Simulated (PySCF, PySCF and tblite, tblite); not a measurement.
**C4H3GeN3: conformers and averaged spectra**

Which conformers does C4H3GeN3 (`N#C[CH2][GeH]([C]#N)[C]#N`) populate, and what do their averaged NMR parameters look like?

Programs: PySCF 2.14.0 with density-fitted response routines of our own, and tblite 0.8.0. All values are computed, except where a source is named. Atoms count from 0 throughout.

## Step 1: The starting structure

11 atoms, charge 0, multiplicity 1; geometry from: UFF geometry.

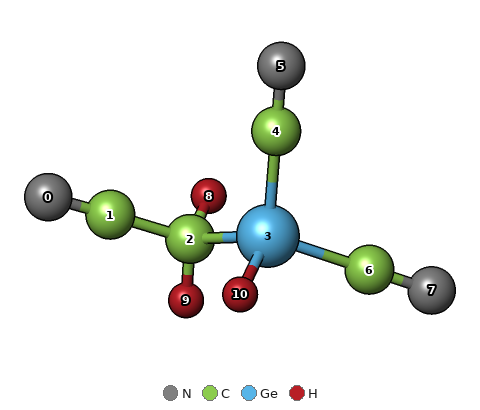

The starting geometry (nitrogen grey, carbon green, germanium blue, hydrogen red), atoms numbered.

## Step 2: GFN2-xTB relaxation, conformer 1

Job settings and geometry (Å):

```
{"job": {"xc": "GFN2-xTB", "basis": "xTB", "kind": "relax"}, "charge": 0, "multiplicity": 1}
N     -3.146200     0.094500     0.328500
C     -2.119000    -0.358300     0.109000
C     -0.789000    -0.948500    -0.144700
Ge     0.590300     0.309200     0.391700
C      0.449800     1.895000    -0.604300
N      0.359800     2.870100    -1.232800
C      2.289800    -0.479000     0.100100
N      3.332800    -0.956600    -0.073300
H     -0.693900    -1.157700    -1.231800
H     -0.694500    -1.891500     0.426500
H      0.425500     0.625600     1.905100
```

Launch:

```
OMP_NUM_THREADS=1 python ens_run.py task.json out
```

One launch serves the whole session.

Log:

```text
step      E/eV     max force
  0    -561.08048    3.037
  1    -560.81111    8.857
  2    -561.20340    0.540
  3    -561.21114    0.763
  4    -561.21358    0.752
  5    -561.21988    0.204
  6    -561.22159    0.403
  7    -561.22582    0.329
  8    -561.22878    0.201
  9    -561.23062    0.110
 10    -561.23155    0.136
 11    -561.23263    0.100
 12    -561.23316    0.081
 13    -561.23360    0.050
 14    -561.23399    0.085
 15    -561.23439    0.086
 16    -561.23479    0.078
 17    -561.23513    0.060
 18    -561.23537    0.043
 19    -561.23553    0.035
 20    -561.23553    0.035
 21    -561.23558    0.062
 22    -561.23572    0.037
 23    -561.23576    0.022
 24    -561.23578    0.086
 25    -561.23586    0.033
 26    -561.23590    0.024
 27    -561.23605    0.052
 28    -561.23610    0.095
 29    -561.23620    0.037
 30    -561.23627    0.030
 31    -561.23644    0.052
 32    -561.23654    0.044
 33    -561.23665    0.027
 34    -561.23671    0.027
 35    -561.23678    0.029
 36    -561.23685    0.030
 37    -561.23693    0.029
 38    -561.23699    0.023
 39    -561.23702    0.013
 40    -561.23704    0.015
 41    -561.23705    0.013
 42    -561.23708    0.018
 43    -561.23711    0.018
 44    -561.23713    0.011
 45    -561.23714    0.009
 46    -561.23715    0.008
 47    -561.23716    0.011
 48    -561.23717    0.012
 49    -561.23718    0.008
 50    -561.23719    0.006
 51    -561.23719    0.008
 52    -561.23720    0.014
 53    -561.23722    0.019
 54    -561.23724    0.019
 55    -561.23726    0.014
 56    -561.23728    0.013
 57    -561.23730    0.013
 58    -561.23731    0.018
 59    -561.23733    0.015
 60    -561.23735    0.009
 61    -561.23735    0.010
 62    -561.23736    0.011
 63    -561.23737    0.013
 64    -561.23738    0.008
 65    -561.23738    0.005
 66    -561.23739    0.005
 67    -561.23739    0.010
 68    -561.23740    0.013
 69    -561.23741    0.010
 70    -561.23741    0.006
 71    -561.23742    0.006
 72    -561.23742    0.010
 73    -561.23743    0.017
 74    -561.23745    0.021
 75    -561.23746    0.017
 76    -561.23748    0.008
 77    -561.23748    0.006
 78    -561.23749    0.010
 79    -561.23750    0.016
 80    -561.23752    0.019
 81    -561.23753    0.011
 82    -561.23753    0.004
 83    -561.23754    0.005
 84    -561.23754    0.015
 85    -561.23754    0.013
 86    -561.23755    0.010
 87    -561.23756    0.021
 88    -561.23756    0.015
 89    -561.23756    0.005
 90    -561.23756    0.005
 91    -561.23757    0.032
 92    -561.23758    0.024
 93    -561.23758    0.017
 94    -561.23759    0.005
 95    -561.23759    0.007
 96    -561.23760    0.006
 97    -561.23760    0.007
 98    -561.23760    0.007
 99    -561.23760    0.003
```

The energy fell by 0.157 eV, and the atoms moved 0.08 Å (root mean square).

**GFN2-xTB relaxation, conformer 2**

Job settings and geometry (Å):

```
{"job": {"xc": "GFN2-xTB", "basis": "xTB", "kind": "relax"}, "charge": 0, "multiplicity": 1}
N      2.057200     1.807300     0.806200
C      1.683400     0.816900     0.334800
C      1.241700    -0.453200    -0.237100
Ge    -0.713300    -0.507900    -0.237700
C     -1.407000     0.923400    -1.237600
N     -1.833800     1.804800    -1.868100
C     -1.344200    -0.390400     1.548500
N     -1.724400    -0.314000     2.644800
H      1.638000    -1.300700     0.353500
H      1.593100    -0.526600    -1.281000
H     -1.185300    -1.856900    -0.852100
```

Log:

```text
step      E/eV     max force
  0    -561.06991    3.136
  1    -560.66576    9.284
  2    -561.18493    0.643
  3    -561.19280    0.735
  4    -561.19598    0.842
  5    -561.20208    0.156
  6    -561.20413    0.239
  7    -561.20549    0.696
  8    -561.20846    0.175
  9    -561.20952    0.112
 10    -561.21089    0.220
 11    -561.21174    0.192
 12    -561.21240    0.094
 13    -561.21278    0.061
 14    -561.21318    0.108
 15    -561.21369    0.141
 16    -561.21432    0.118
 17    -561.21486    0.075
 18    -561.21514    0.037
 19    -561.21514    0.037
 20    -561.21520    0.054
 21    -561.21537    0.043
 22    -561.21540    0.030
 23    -561.21543    0.104
 24    -561.21549    0.020
 25    -561.21551    0.021
 26    -561.21561    0.031
 27    -561.21565    0.120
 28    -561.21577    0.049
 29    -561.21584    0.036
 30    -561.21589    0.025
 31    -561.21591    0.020
 32    -561.21594    0.018
 33    -561.21596    0.025
 34    -561.21598    0.020
 35    -561.21601    0.022
 36    -561.21606    0.030
 37    -561.21610    0.033
 38    -561.21614    0.024
 39    -561.21615    0.010
 40    -561.21616    0.011
 41    -561.21618    0.019
 42    -561.21619    0.020
 43    -561.21620    0.010
 44    -561.21621    0.005
 45    -561.21621    0.007
 46    -561.21621    0.010
 47    -561.21622    0.010
 48    -561.21622    0.006
 49    -561.21622    0.004
```

Relaxing gained 0.146 eV and moved the atoms by 0.06 Å on average (rms).

## Step 3: Shieldings, conformer 1: CAM-B3LYP/pcSseg-1 in acetone

Job settings and geometry (Å):

```
{"job": {"xc": "CAM-B3LYP", "basis": "pcSseg-1", "solvent": "acetone", "kind": "nmr", "pop": true}, "charge": 0, "multiplicity": 1}
N     -3.160964     0.002034     0.391127
C     -2.139940    -0.439737     0.130437
C     -0.838378    -0.961744    -0.167011
Ge     0.553585     0.327798     0.451984
C      0.509141     1.921334    -0.617459
N      0.488454     2.863997    -1.264202
C      2.281748    -0.452419     0.124151
N      3.298487    -0.936884    -0.073498
H     -0.742352    -1.119164    -1.245653
H     -0.704970    -1.920209     0.342296
H      0.460613     0.717666     1.901866
```

Log:

```text
coarse grid: 50912 points
cycle   1  E = -2395.0054585394  dE =  3.986e-01  |g| = 1.149e+00  |ddm| = 3.446e+00
cycle   2  E = -2394.7840250674  dE =  2.214e-01  |g| = 1.556e+00  |ddm| = 1.650e+00
cycle   3  E = -2395.1784809156  dE = -3.945e-01  |g| = 2.487e-01  |ddm| = 9.912e-01
cycle   4  E = -2395.1889231406  dE = -1.044e-02  |g| = 8.270e-02  |ddm| = 1.596e-01
cycle   5  E = -2395.1899105845  dE = -9.874e-04  |g| = 1.015e-02  |ddm| = 4.505e-02
cycle   6  E = -2395.1899212678  dE = -1.068e-05  |g| = 8.746e-03  |ddm| = 1.311e-02
cycle   7  E = -2395.1899364443  dE = -1.518e-05  |g| = 1.594e-03  |ddm| = 5.610e-03
cycle   8  E = -2395.1899370305  dE = -5.862e-07  |g| = 2.776e-04  |ddm| = 1.706e-03
final grid: 106968 points
cycle   9  E = -2395.1899410118  dE = -7.192e-09  |g| = 3.183e-04  |ddm| = 6.351e-04
cycle  10  E = -2395.1899409746  dE =  3.722e-08  |g| = 5.446e-04  |ddm| = 4.403e-04
cycle  11  E = -2395.1899410338  dE = -5.922e-08  |g| = 3.063e-05  |ddm| = 2.759e-04
cycle  12  E = -2395.1899410340  dE = -1.933e-10  |g| = 9.216e-06  |ddm| = 2.409e-05
converged SCF energy = -2395.1899410340

GIAO shielding tensors (ppm)
atom      isotropic    diamagn.    paramagn.     s11        s22        s33       span
  0 N      -18.577     342.791    -361.368   -183.678   -178.412    306.359    490.038
  1 C       59.175     259.641    -200.467    -60.075    -56.184    293.783    353.859
  2 C      182.253     252.342     -70.089    171.293    181.279    194.188     22.894
  3 Ge    1491.735    2753.046   -1261.312   1416.251   1464.676   1594.277    178.025
  4 C       60.886     263.502    -202.617    -55.825    -52.812    291.293    347.118
  5 N      -83.215     339.948    -423.163   -282.985   -277.146    310.486    593.471
  6 C       60.829     262.830    -202.001    -56.252    -53.349    292.089    348.341
  7 N      -81.860     339.445    -421.305   -277.679   -276.357    308.456    586.135
  8 H       28.773      28.091       0.681     23.610     27.129     35.579     11.969
  9 H       28.999      27.059       1.940     23.180     27.270     36.546     13.366
 10 H       26.217      26.073       0.144     20.219     20.597     37.833     17.614
```

Run time: 30 s. Hardware: 1 thread of Intel Xeon Platinum 8488C, shared host; peak memory 1.1 GiB.

Key values: HOMO -10.78 eV, LUMO -0.21 eV; dipole 4.40 D.

## Step 4: Shieldings, conformer 2: CAM-B3LYP/pcSseg-1 in acetone

Job settings and geometry (Å):

```
{"job": {"xc": "CAM-B3LYP", "basis": "pcSseg-1", "solvent": "acetone", "kind": "nmr", "pop": false}, "charge": 0, "multiplicity": 1}
N      2.032612     1.785154     0.791292
C      1.722593     0.787377     0.329354
C      1.295674    -0.456086    -0.246223
Ge    -0.697819    -0.541084    -0.241460
C     -1.438478     0.931832    -1.223247
N     -1.882805     1.795505    -1.826407
C     -1.376086    -0.370884     1.545516
N     -1.782216    -0.292674     2.611411
H      1.702790    -1.285947     0.337536
H      1.666472    -0.529207    -1.272119
H     -1.237313    -1.821315    -0.831616
```

Log:

```text
coarse grid: 50912 points
cycle   1  E = -2395.0038223279  dE =  4.033e-01  |g| = 1.152e+00  |ddm| = 3.443e+00
cycle   2  E = -2394.7750367204  dE =  2.288e-01  |g| = 1.570e+00  |ddm| = 1.661e+00
cycle   3  E = -2395.1779341638  dE = -4.029e-01  |g| = 2.525e-01  |ddm| = 1.000e+00
cycle   4  E = -2395.1886956446  dE = -1.076e-02  |g| = 8.277e-02  |ddm| = 1.611e-01
cycle   5  E = -2395.1896832304  dE = -9.876e-04  |g| = 9.964e-03  |ddm| = 4.554e-02
cycle   6  E = -2395.1896937069  dE = -1.048e-05  |g| = 8.610e-03  |ddm| = 1.301e-02
cycle   7  E = -2395.1897083891  dE = -1.468e-05  |g| = 1.646e-03  |ddm| = 5.545e-03
cycle   8  E = -2395.1897090096  dE = -6.205e-07  |g| = 2.848e-04  |ddm| = 1.745e-03
final grid: 106968 points
cycle   9  E = -2395.1896862321  dE = -3.020e-09  |g| = 3.562e-04  |ddm| = 7.438e-04
cycle  10  E = -2395.1896861841  dE =  4.807e-08  |g| = 6.130e-04  |ddm| = 5.035e-04
cycle  11  E = -2395.1896862593  dE = -7.527e-08  |g| = 3.458e-05  |ddm| = 3.101e-04
cycle  12  E = -2395.1896862596  dE = -2.547e-10  |g| = 7.942e-06  |ddm| = 2.591e-05
converged SCF energy = -2395.1896862596

GIAO shielding tensors (ppm)
atom      isotropic    diamagn.    paramagn.     s11        s22        s33       span
  0 N      -18.112     343.737    -361.849   -184.035   -174.927    304.624    488.659
  1 C       58.352     260.335    -201.983    -61.996    -55.796    292.848    354.844
  2 C      181.772     252.335     -70.562    176.840    178.699    189.778     12.937
  3 Ge    1485.057    2752.886   -1267.829   1415.075   1445.334   1594.761    179.687
  4 C       61.141     263.460    -202.319    -55.357    -52.449    291.229    346.587
  5 N      -83.536     340.028    -423.564   -282.725   -278.433    310.549    593.275
  6 C       61.131     263.465    -202.334    -55.372    -52.462    291.227    346.599
  7 N      -83.524     340.034    -423.558   -282.676   -278.447    310.551    593.227
  8 H       28.989      27.104       1.885     23.947     26.348     36.672     12.725
  9 H       28.986      27.094       1.892     23.945     26.344     36.671     12.726
 10 H       26.183      25.358       0.825     19.950     20.215     38.384     18.435
```

Wall time 28 s (1 thread of Intel Xeon Platinum 8488C, shared host); peak memory 1.1 GiB.

Key values: HOMO -10.77 eV, LUMO -0.21 eV; dipole 9.04 D.

## Step 5: Excited states, conformer 1: CAM-B3LYP/def2-SVPD in acetone

Job settings and geometry (Å):

```
{"job": {"xc": "CAM-B3LYP", "basis": "def2-SVPD", "nstates": 6, "ntriplets": 0, "solvent": "acetone", "kind": "uv"}, "charge": 0, "multiplicity": 1}
N     -3.160964     0.002034     0.391127
C     -2.139940    -0.439737     0.130437
C     -0.838378    -0.961744    -0.167011
Ge     0.553585     0.327798     0.451984
C      0.509141     1.921334    -0.617459
N      0.488454     2.863997    -1.264202
C      2.281748    -0.452419     0.124151
N      3.298487    -0.936884    -0.073498
H     -0.742352    -1.119164    -1.245653
H     -0.704970    -1.920209     0.342296
H      0.460613     0.717666     1.901866
```

Log:

```text
coarse grid: 50912 points
cycle   1  E = -2394.7866180399  dE =  4.188e-01  |g| = 8.159e-01  |ddm| = 4.775e+00
cycle   2  E = -2394.5827438825  dE =  2.039e-01  |g| = 1.322e+00  |ddm| = 2.421e+00
cycle   3  E = -2394.9349737502  dE = -3.522e-01  |g| = 1.304e-01  |ddm| = 1.438e+00
cycle   4  E = -2394.9371732897  dE = -2.200e-03  |g| = 5.869e-02  |ddm| = 1.992e-01
cycle   5  E = -2394.9377247973  dE = -5.515e-04  |g| = 1.115e-02  |ddm| = 6.885e-02
cycle   6  E = -2394.9377453224  dE = -2.053e-05  |g| = 7.061e-03  |ddm| = 2.040e-02
cycle   7  E = -2394.9377559109  dE = -1.059e-05  |g| = 9.300e-04  |ddm| = 7.724e-03
cycle   8  E = -2394.9377561614  dE = -2.504e-07  |g| = 2.176e-04  |ddm| = 2.452e-03
final grid: 106968 points
cycle   9  E = -2394.9377561893  dE = -1.498e-08  |g| = 2.019e-04  |ddm| = 1.905e-03
cycle  10  E = -2394.9377561795  dE =  9.726e-09  |g| = 3.061e-04  |ddm| = 4.888e-04
cycle  11  E = -2394.9377561980  dE = -1.844e-08  |g| = 3.609e-05  |ddm| = 2.967e-04
cycle  12  E = -2394.9377561982  dE = -2.728e-10  |g| = 8.235e-06  |ddm| = 4.620e-05
converged SCF energy = -2394.9377561982

Static polarisability (au): isotropic 104.879, principal 83.414 102.364 128.858

Singlet excitations
state   eV       nm        f      main configurations
  1   7.2314    171.5   0.02160   H-2->L 0.23, H->L 0.20, H->L+1 0.14
  2   7.3476    168.7   0.00150   H-4->L 0.19, H-3->L 0.19, H-4->L+1 0.16
  3   7.5165    164.9   0.15998   H->L 0.33, H->L+1 0.24, H-5->L+1 0.13
  4   7.6012    163.1   0.01988   H-2->L 0.21, H->L 0.13, H-3->L+4 0.11
  5   7.6321    162.5   0.00196   H-3->L 0.34, H-4->L+1 0.21, H->L+2 0.08
  6   7.6608    161.8   0.00067   H-1->L 0.19, H-1->L+7 0.12, H-1->L+2 0.10
```

It took 33 s on 1 thread of Intel Xeon Platinum 8488C, shared host; peak memory 1.1 GiB.

Key values: HOMO -10.82 eV, LUMO -0.29 eV; dipole 4.53 D; S1 7.23 eV.

## Step 6: Excited states, conformer 2: CAM-B3LYP/def2-SVPD in acetone

Job settings and geometry (Å):

```
{"job": {"xc": "CAM-B3LYP", "basis": "def2-SVPD", "nstates": 6, "ntriplets": 0, "solvent": "acetone", "kind": "uv"}, "charge": 0, "multiplicity": 1}
N      2.032612     1.785154     0.791292
C      1.722593     0.787377     0.329354
C      1.295674    -0.456086    -0.246223
Ge    -0.697819    -0.541084    -0.241460
C     -1.438478     0.931832    -1.223247
N     -1.882805     1.795505    -1.826407
C     -1.376086    -0.370884     1.545516
N     -1.782216    -0.292674     2.611411
H      1.702790    -1.285947     0.337536
H      1.666472    -0.529207    -1.272119
H     -1.237313    -1.821315    -0.831616
```

Log:

```text
coarse grid: 50912 points
cycle   1  E = -2394.7848642187  dE =  4.234e-01  |g| = 8.193e-01  |ddm| = 4.777e+00
cycle   2  E = -2394.5738969090  dE =  2.110e-01  |g| = 1.337e+00  |ddm| = 2.443e+00
cycle   3  E = -2394.9344732098  dE = -3.606e-01  |g| = 1.316e-01  |ddm| = 1.451e+00
cycle   4  E = -2394.9367153788  dE = -2.242e-03  |g| = 5.873e-02  |ddm| = 1.976e-01
cycle   5  E = -2394.9372678682  dE = -5.525e-04  |g| = 1.092e-02  |ddm| = 6.912e-02
cycle   6  E = -2394.9372875937  dE = -1.973e-05  |g| = 7.010e-03  |ddm| = 1.998e-02
cycle   7  E = -2394.9372980133  dE = -1.042e-05  |g| = 9.677e-04  |ddm| = 7.686e-03
cycle   8  E = -2394.9372982787  dE = -2.654e-07  |g| = 2.218e-04  |ddm| = 2.509e-03
final grid: 106968 points
cycle   9  E = -2394.9372691278  dE = -1.349e-08  |g| = 2.164e-04  |ddm| = 2.246e-03
cycle  10  E = -2394.9372691154  dE =  1.244e-08  |g| = 3.360e-04  |ddm| = 5.153e-04
cycle  11  E = -2394.9372691380  dE = -2.263e-08  |g| = 3.895e-05  |ddm| = 3.228e-04
cycle  12  E = -2394.9372691383  dE = -3.188e-10  |g| = 7.160e-06  |ddm| = 5.031e-05
converged SCF energy = -2394.9372691383

Static polarisability (au): isotropic 104.234, principal 99.173 106.244 107.286

Singlet excitations
state   eV       nm        f      main configurations
  1   7.2425    171.2   0.03390   H-2->L 0.28, H->L 0.20, H->L+1 0.11
  2   7.3437    168.8   0.00017   H-3->L 0.21, H-4->L 0.19, H-4->L+1 0.14
  3   7.5117    165.1   0.09641   H->L 0.45, H-5->L+1 0.15, H->L+1 0.14
  4   7.5997    163.1   0.02382   H-2->L 0.29, H->L+1 0.20, H-3->L+4 0.09
  5   7.6244    162.6   0.00026   H-3->L 0.33, H-4->L+1 0.23, H->L+2 0.12
  6   7.6628    161.8   0.00004   H-3->L+1 0.23, H-4->L 0.18, H->L+4 0.13
```

Run time: 34 s. Hardware: 1 thread of Intel Xeon Platinum 8488C, shared host; peak memory 1.1 GiB.

Key values: HOMO -10.80 eV, LUMO -0.29 eV; dipole 9.30 D; S1 7.24 eV.

## Step 7: Averages: properties at CAM-B3LYP/pcSseg-1 in acetone

Job settings and geometry (Å):

```
{"job": {"study": "conf", "smiles": "N#C[CH2][GeH]([C]#N)[C]#N", "search": {"seed": 9179, "n_embed": 60, "ff_keep": 14, "window": 3.0, "nmax": 3, "temps": [220, 260, 298.15, 340, 380], "t_ref": 298.15, "order": 0.002}, "level": {"nmr": {"xc": "CAM-B3LYP", "basis": "pcSseg-1", "solvent": "acetone"}, "uv": {"xc": "CAM-B3LYP", "basis": "def2-SVPD", "nstates": 6, "ntriplets": 0, "solvent": "acetone"}}, "kind": "conf"}, "charge": 0, "multiplicity": 1}
N     -3.160964     0.002034     0.391127
C     -2.139940    -0.439737     0.130437
C     -0.838378    -0.961744    -0.167011
Ge     0.553585     0.327798     0.451984
C      0.509141     1.921334    -0.617459
N      0.488454     2.863997    -1.264202
C      2.281748    -0.452419     0.124151
N      3.298487    -0.936884    -0.073498
H     -0.742352    -1.119164    -1.245653
H     -0.704970    -1.920209     0.342296
H      0.460613     0.717666     1.901866
```

Log:

```text
conformer  sym    E(xTB)   E(DFT)   G(298.15 K)  weight  dipole/D
    1     C1      0.000    0.000    0.000   0.6793    4.398
    2     Cs      0.493    0.001    0.445   0.3207    9.042

mean shielding (ppm) by class
class atoms           220 K      260 K   298.15 K      340 K      380 K
  0 N  0            -18.428    -18.428    -18.428    -18.428    -18.428
  1 C  1             58.911     58.911     58.911     58.911     58.911
  2 C  2            182.099    182.099    182.099    182.099    182.099
  3 Ge 3           1489.591   1489.592   1489.593   1489.594   1489.595
  4 C  4,6           60.947     60.947     60.947     60.947     60.947
  5 N  5,7          -82.856    -82.856    -82.856    -82.856    -82.856
  6 H  8,9           28.919     28.919     28.918     28.918     28.918
  7 H  10            26.206     26.206     26.206     26.206     26.206
```

The search (ETKDG, UFF, GFN2-xTB) embedded 60 structures, kept 2 distinct ones after the force field and 2 after xTB; 2 were carried on (window 3.0 kcal/mol at the search's own energies). Energies: CAM-B3LYP/pcSseg-1 in acetone with D3(BJ).

The conformers at 298 K:

```csv
no.,group,mirror pair,ΔE xTB,ΔE DFT,ΔG,weight (%),μ (D),C1–C2–Ge3–C4 (°),"A, B, C (GHz)"
1,C1,yes,0.00,0.00,0.00,67.9,4.40,-68,"2.16, 1.09, 0.79"
2,Cs,no,0.49,0.00,0.45,32.1,9.04,58,"1.52, 1.30, 0.99"
```

Energies in kcal/mol. ΔG holds xTB vibrations and rotation, symmetry numbers and mirror pairs.

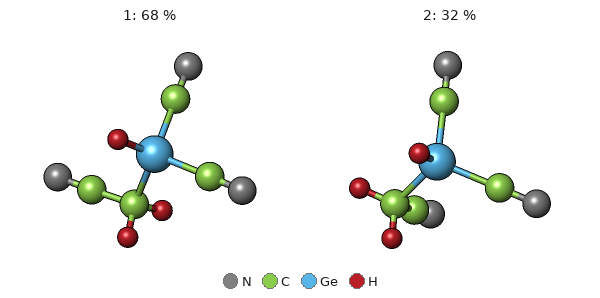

The conformers with their weights.

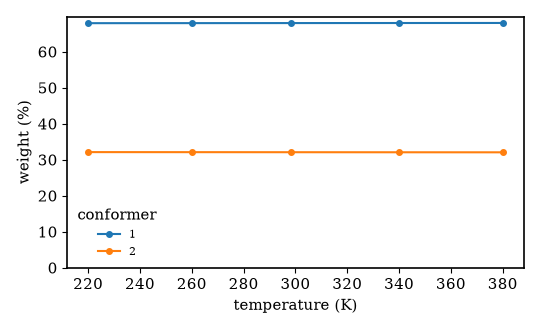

Weights against temperature.

How the weights hang on the way they are made:

```csv
scheme,1,2,mean μ (D)
DFT free energy,68,32,5.89
"DFT energy, symmetry counted",67,33,5.94
DFT energy alone,50,50,6.72
"xTB energy, symmetry counted",82,18,5.23
xTB free energy,83,17,5.19
lowest conformer only,100,0,4.40
equal weights,50,50,6.72
```

Shifts against references run at the same level (¹H TMS 31.76, ¹³C TMS 186.0 ppm of shielding), by class of atoms, at 298 K:

```csv
atoms,environment,no. 1,no. 2,average
C1,nitrile carbon,126.8,127.6,127.1
"C4, C6",nitrile carbon,125.1,124.8,125.0
C2,"sp3 CH2 bonded to Ge, α to a nitrile",3.7,4.2,3.9
H10,hydrogen on a germanium bonded to 3 C,5.54,5.57,5.55
"H8, H9","hydrogen on an sp3 CH2 bonded to Ge, α to a nitrile",2.87,2.77,2.84
"N5, N7",nitrile nitrogen,-82.5 (σ),-83.5 (σ),-82.9 (σ)
N0,nitrile nitrogen,-18.6 (σ),-18.1 (σ),-18.4 (σ)
Ge3,"germanium bonded to 3 C, H",1492 (σ),1485 (σ),1490 (σ)
```

Effective distances for nuclear Overhauser effects, ⟨r⁻⁶⟩^(−1/6) over all pairs of two classes (Å): H8···H10 3.38.

Lowest and brightest singlet by conformer (CAM-B3LYP/def2-SVPD in acetone): no. 1 7.23 and 7.52 eV; no. 2 7.24 and 7.51 eV.

## Step 8: What came out

| quantity | value |
| --- | --- |
| conformers | 2; the first in weight is no. 1 (C1), 68 % at 298 K |
| root-mean-square dipole | 6.27 D |
| averaged ¹³C shifts (CAM-B3LYP/pcSseg-1 in acetone) | 127.1, 125.0, 3.9 ppm |
| averaged ¹H shifts (CAM-B3LYP/pcSseg-1 in acetone) | 5.55, 2.84 ppm |

At 298 K conformer 1 holds 68 % of the ensemble (68 % at 220 K, 68 % at 380 K). Among conformers over 5 %, H8, H9 differ by 0.10 ppm, while the average moves by 0.00 ppm from 220 to 380 K. Spin-orbit coupling is left out, which matters at and beside the heavy atoms.
